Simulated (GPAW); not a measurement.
# How bonding lowers the inner potential of FeI₂

FeI₂ in the trigonal space group P3̄m1, with a = 4.051 Å and c = 7.601 Å. An unrelaxed 15.2 Å thick slab with its faces normal to [001] was run with PBE in GPAW. The curves are averages over planes parallel to the faces: above, the electron density less that of free spherical atoms; below, what this does to the electrostatic potential. Grey lines mark the atomic planes; the vacuum lies on both sides. The run is spin-polarised and started ferromagnetic.

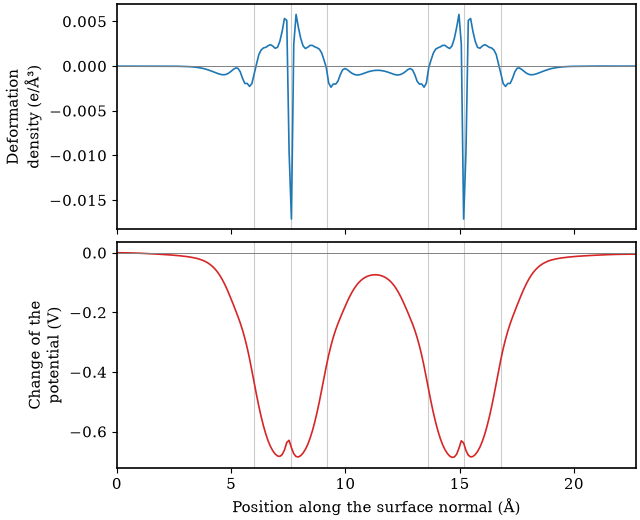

Averaged over the slab the potential changes by −0.35 V. Superposed free atoms alone have a mean inner potential of 12.68 V, so the slab comes to 12.33 V. Free atoms have wide outer clouds; in the solid these are drawn in, which lowers the mean potential. The narrow spikes in the upper curve stem from the immediate surroundings of the nuclei.

Values given without a source come from calculations.

Wall times of the underlying runs (GPAW, PBE, spin-polarised, FeI2, cutoff 450 eV), on shared hosts:

| run | atoms | k-mesh | hardware | wall time |
| --- | --- | --- | --- | --- |
| SCF and density | 3 | 5×5×3 | 1 thread of Intel Xeon at 2.80GHz (Skylake/Cascade Lake) | 54 s |
| slab of the crystal | – | 4×3×1 | 4 MPI ranks of Arm Neoverse V1 | 3 min |
